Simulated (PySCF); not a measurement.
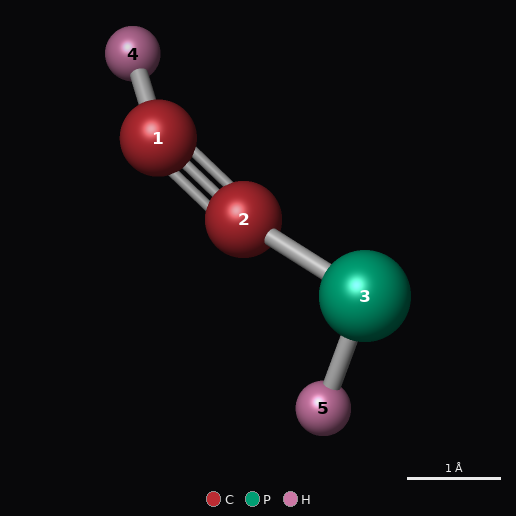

Orthographic view with a scale bar. State: charge −1, singlet. Geometry: a distorted geometry made from a computed GFN2-xTB structure, not a minimum.

Give an XYZ file in the frame of the picture: x to the right, y up, z towards the viewer, origin at the mean of the atomic positions.

```xyz
5
C2H2P
C   -0.93   0.92  -0.14
C   -0.01   0.04  -0.13
P    1.30  -0.79   0.80
H   -1.21   1.83  -0.81
H    0.85  -2.00   0.27
```

Timing: the PBE0/pcSseg-1 NMR shielding run behind this (5 atoms in its input) took 11 s (wall time) on one thread (processor not recorded).
